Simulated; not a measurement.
# SiF₄: what the fields show

Input

```
crystal:
  periodic: [false, false, false]
  atoms:
    - {symbol: F, position_ang: [1.546872, -0.177283, -1.888694]}
    - {symbol: Si, position_ang: [0.000674, -0.060191, -2.060339]}
    - {symbol: F, position_ang: [-0.427387, 1.439223, -2.097788]}
    - {symbol: F, position_ang: [-0.712822, -0.779148, -0.863398]}
    - {symbol: F, position_ang: [-0.428902, -0.756628, -3.390161]}
basis:
  gaussian: {orbitals: "def2-TZVPPD.json"}
hamiltonian: {xc: pbe0, dispersion: d4}
output: {orbitals: {seedname: orbitals}}
```

Run with:

```sh
dft run in.yaml --threads 4 --pin off --events-out ev --progress --plain --max-ram 63488MiB --backend cpu
```

Geometry: PBE0-D4/def2-TZVP.

Computed with RKS PBE0-D4/def2-TZVPPD.

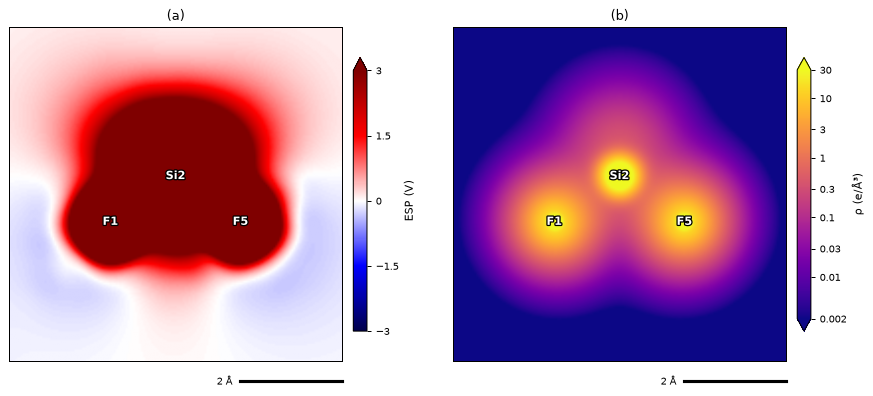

Figure 1. (a) electrostatic potential; (b) total electron density on the plane of atoms F1, Si2 and F5.

Q: What does the map show?

A: The section cuts through F and Si sites.
Si–F (1.56 Å): ρ at the midpoint is about 1.3 e/Å³.
In this plane, outside the dense part of the molecule, the potential is most negative (−0.3 V) near F1 and F5.

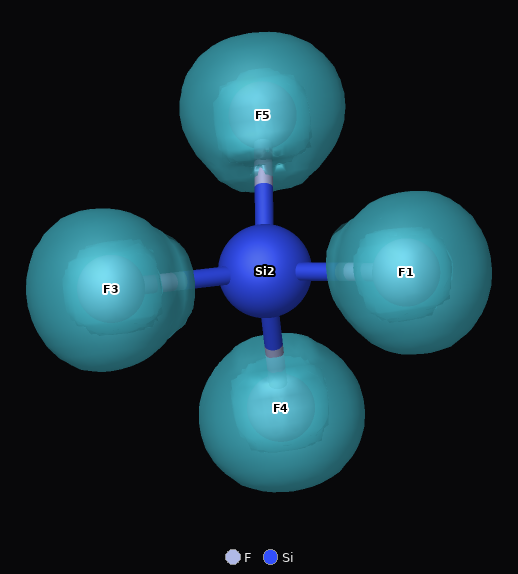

Figure 2. Isosurface of the ELF at 0.8 (cyan), seen from one side. Only the valence region is drawn (cores and ρ < 0.01 e/Å³ removed).

Q: What do the ELF domains correspond to?

A: The ELF exceeds this value in four regions wrapped around F (its lone pairs, merged into a ring or cap). Along the contacts the grid gives the following. Si–F (1.56 Å): the ELF peaks at about 0.85 in the valence shell of F, 0.5 Å from its nucleus, and is about 0.45 at the midpoint.

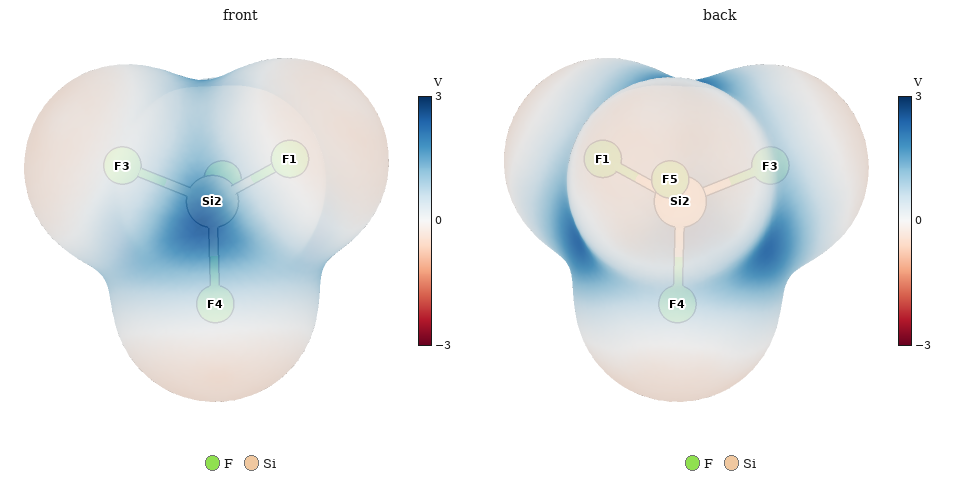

Figure 3. The electrostatic potential painted on the density surface at 0.002 e/bohr³, seen from the front and from behind; red is negative and blue positive.

Q: Where is the surface potential most negative and most positive?

A: The most negative region (about −0.3 V) lies over F1, F3, F4 and F5, the most positive (about +2.4 V) over Si2.

Run time: the PBE0-D4/def2-TZVPPD run behind this (5 atoms in its input) took 1.5 s (wall time) on 4 threads (processor not recorded). The program was a development build.
